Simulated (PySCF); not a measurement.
C2H12Si4

```yaml
atoms:
  - { symbol: Si, position_ang: [-0.0951, 0.1817, -0.0613] }
  - { symbol: C, position_ang: [-0.0571, 0.1033, 1.8227] }
  - { symbol: C, position_ang: [0.4289, -0.9388, 2.5075] }
  - { symbol: H, position_ang: [-0.4466, 0.9593, 2.3888] }
  - { symbol: H, position_ang: [0.8337, -1.8267, 2.0073] }
  - { symbol: H, position_ang: [0.4454, -0.9533, 3.6029] }
  - { symbol: Si, position_ang: [2.0956, 0.2098, -0.8974] }
  - { symbol: H, position_ang: [2.8272, -1.0163, -0.4478] }
  - { symbol: H, position_ang: [2.8331, 1.4146, -0.4048] }
  - { symbol: H, position_ang: [2.0788, 0.2334, -2.3935] }
  - { symbol: Si, position_ang: [-1.2067, 2.1081, -0.8011] }
  - { symbol: H, position_ang: [-2.6211, 2.1207, -0.3121] }
  - { symbol: H, position_ang: [-1.2152, 2.1415, -2.2963] }
  - { symbol: H, position_ang: [-0.5194, 3.3384, -0.2970] }
  - { symbol: Si, position_ang: [-1.1830, -1.7009, -0.9375] }
  - { symbol: H, position_ang: [-0.5033, -2.9517, -0.4746] }
  - { symbol: H, position_ang: [-1.1400, -1.6643, -2.4327] }
  - { symbol: H, position_ang: [-2.6114, -1.7420, -0.4954] }
```

Geometry: PBE0-D3(BJ)/def2-SVP.

Method: PySCF, PBE0/pcSseg-1, SCF density, gas phase, non-relativistic.

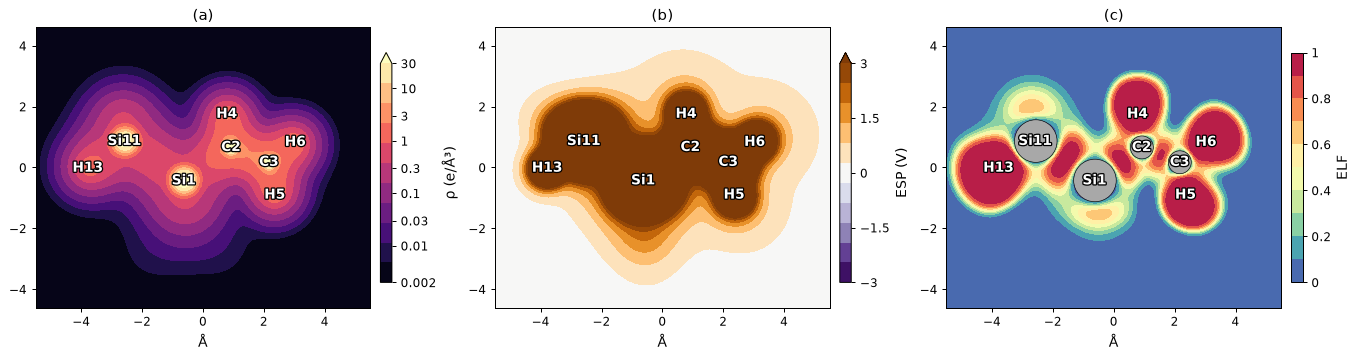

Figure 1. (a) electron density; (b) electrostatic potential; (c) ELF on the plane of atoms C3, C2 and H4. Grey discs cover the atomic cores in the ELF map.

Q: Read the bonding off the picture.

A: Atoms in the plane: Si, C and H. C–C (1.34 Å): ρ at the midpoint is about 2.2 e/Å³; the ELF peaks at about 0.90 between the atoms (a short, multiple covalent bond). C–Si (1.89 Å): ρ at the midpoint is about 0.91 e/Å³; the ELF peaks at about 0.95 between the atoms; a shared electron pair. Si–Si (2.34 Å): the density is about 0.63 e/Å³ at the midpoint; the ELF peaks at about 1 between the atoms; localised, covalent bonding. C–H (1.10 Å): ρ at the midpoint is about 2 e/Å³; the ELF climbs to about 1 towards the hydrogen, as it does in any bond to H: a covalent bond by its length. Si–H (1.50 Å): the density is about 0.76 e/Å³ at the midpoint; the ELF climbs to about 1 towards the hydrogen. The potential has no marked negative region in this plane.

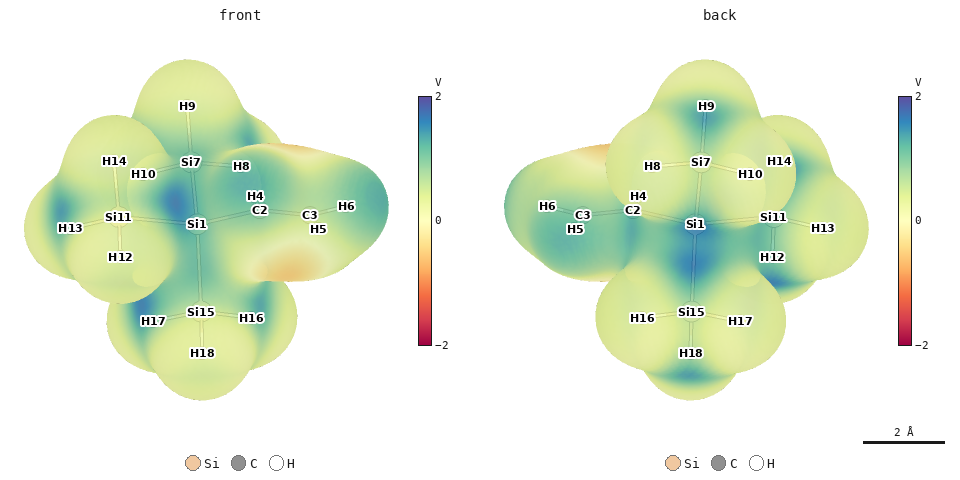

Figure 2. The molecular electrostatic potential painted on the density surface at 0.004 e/bohr³, seen from the front and from behind; the colour scale runs from red (negative) to blue (positive).

Q: Describe the electrostatic potential map.

A: The most negative region (about −0.5 V) lies over the π face of C2 and C3, the most positive (about +1.6 V) over Si7, Si11 and Si15.

Time and hardware: the PBE0/pcSseg-1 NMR shielding run behind this (18 atoms in its input) took 29 s on one thread of Intel Xeon 6975P-C, with a peak memory of 1.1 GiB. The host was shared with other jobs, which can slow a run.
